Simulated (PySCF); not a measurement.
# Zn$_{2}$HSO$_{2}$: EPR calculation

- system: Zn$_{2}$HSO$_{2}$, multiplicity 2, SMILES [OH][Zn][O][Zn][S]
- method: UKS PBE0, IGLO-III on O S, def2-TZVP-core on Zn, pcH-1 on H, non-relativistic, mean-field spin-orbit, GIAO (PySCF 2.14.0)

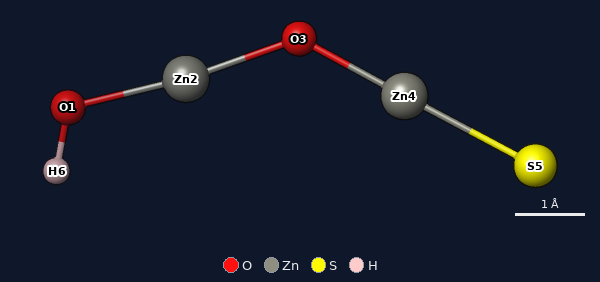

The structure (ball-and-stick view, seen on its broad side; atoms are numbered from 1 in the order of the input). Sticks mark near contacts. Bond lengths as drawn: H–O 0.96 Å, O–Zn 1.75 to 1.77 Å and S–Zn 2.17 Å.

## Input
```
{"job": {"kind": "epr"}, "charge": 0, "multiplicity": 2}
O      1.530881     1.672300    -1.600253
Zn     0.790057     0.786453    -0.260698
O      0.155898     0.011215     1.177294
Zn    -1.116620    -1.170775     1.411997
S     -2.671261    -2.647378     1.720117
H      1.332053     1.316160    -2.471549
```

The first line tells a small driver script what to run in PySCF; the rest is the geometry in Å.

Hardware: 1 CPU thread, shared host.

Run as:
```bash
OMP_NUM_THREADS=1 python <driver script> task.json out
```

## Output
```
UKS, coarse grid
  cycle   1  E = -4106.86438022  |g| = 2.03e+00
  cycle   2  E = -4103.86483769  |g| = 3.48e+00
  cycle   3  E = -4107.08251522  |g| = 8.38e-01
  cycle   4  E = -4107.23824015  |g| = 6.87e-01
  cycle   5  E = -4107.37365645  |g| = 1.95e-01
  cycle   6  E = -4107.38403842  |g| = 9.83e-02
  cycle   7  E = -4107.38695762  |g| = 2.10e-02
  cycle   8  E = -4107.38712864  |g| = 7.86e-03
  cycle   9  E = -4107.38716505  |g| = 2.76e-03
  cycle  10  E = -4107.38716936  |g| = 2.14e-03
  cycle  11  E = -4107.38717293  |g| = 5.23e-04
UKS, final grid
  cycle   1  E = -4107.38717422  |g| = 6.74e-04
  cycle   2  E = -4107.38717405  |g| = 1.25e-03
  cycle   3  E = -4107.38717436  |g| = 1.32e-04
  cycle   4  E = -4107.38717437  |g| = 1.07e-04
  cycle   5  E = -4107.38717437  |g| = 6.36e-05
  cycle   6  E = -4107.38717437  |g| = 2.02e-05
E = -4107.38717437 Eh   <S^2> = 0.7544 (exact 0.7500)
g shifts (ppm)      1          2          3
  rmc          -231       -231       -231
  gc            -13         57         50
  oz_so         519      28670     402439
  total         274      28495     402258
hyperfine (MHz)  atom isotope    a_iso     a_fc   dipolar eigenvalues
    0   17O       0.02       0.02     -0.07      0.01      0.06
    1  67Zn      -1.39      -1.39     -0.14      0.07      0.08
    2   17O      -0.17      -0.17     -5.70      2.36      3.34
    3  67Zn     -36.28     -36.28     -4.53      0.67      3.86
    4   33S       3.00       3.00    -82.32    -81.16    163.48
    5    1H      -0.03      -0.03     -0.23     -0.22      0.45
```

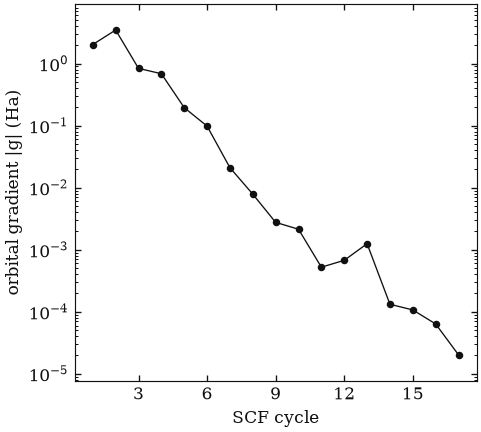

Convergence of the self-consistent field: orbital gradient |g| against the SCF cycle. All cycles printed in the log are drawn one after another.

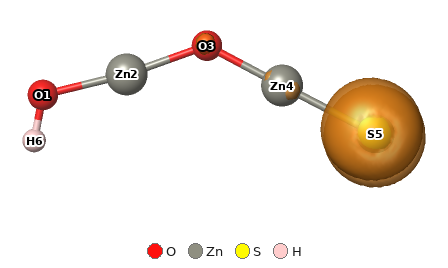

Isosurface of the spin density at +0.03 e/Å³ (orange), seen face on. The unpaired spin (1 electron) lies mostly on S5 (about 0.9), in electrons by Hirshfeld's partition.

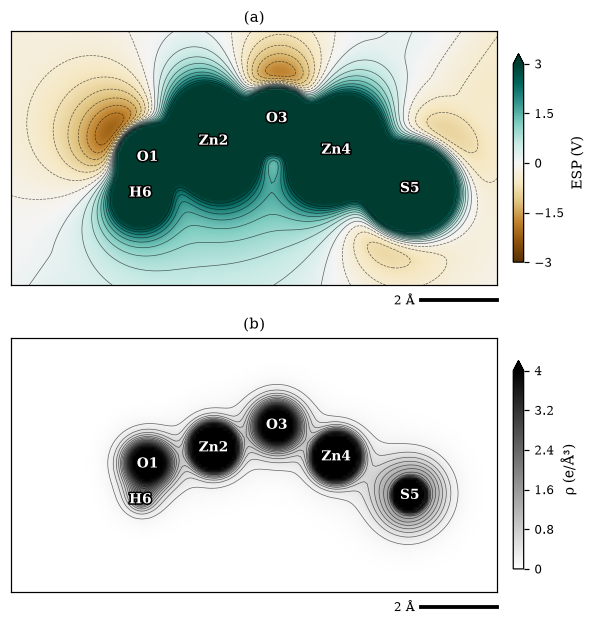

(a) molecular electrostatic potential; (b) electron density on the molecular plane. Zn–O (1.75 Å): ρ is about 0.96 e/Å³ halfway. Zn–S (2.17 Å): ρ is about 0.7 e/Å³ halfway. O–H (0.96 Å): ρ at the midpoint is about 3.7 e/Å³, with its minimum of 2.5 e/Å³ about 0.7 Å from O.

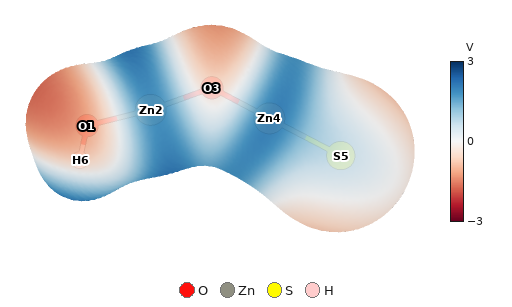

The electrostatic potential painted on the density surface at 0.002 e/bohr³, seen face on; red is negative and blue positive.

## Summary

```json
{"quantity": "outcome", "value": "converged"}
{"quantity": "total energy", "value": "−4107.387174 hartree"}
{"quantity": "⟨S²⟩", "value": "0.754"}
{"quantity": "isotropic g", "value": "2.1460"}
{"quantity": "wall time", "value": "4.1 min"}
{"quantity": "peak memory", "value": "1.5 GiB"}
```

Checks after the run noted: orbitally degenerate or nearly so: second-order g, spin-orbit hyperfine and D do not apply.

Hardware used: one thread of Arm Neoverse V1. The machine was shared with other jobs.
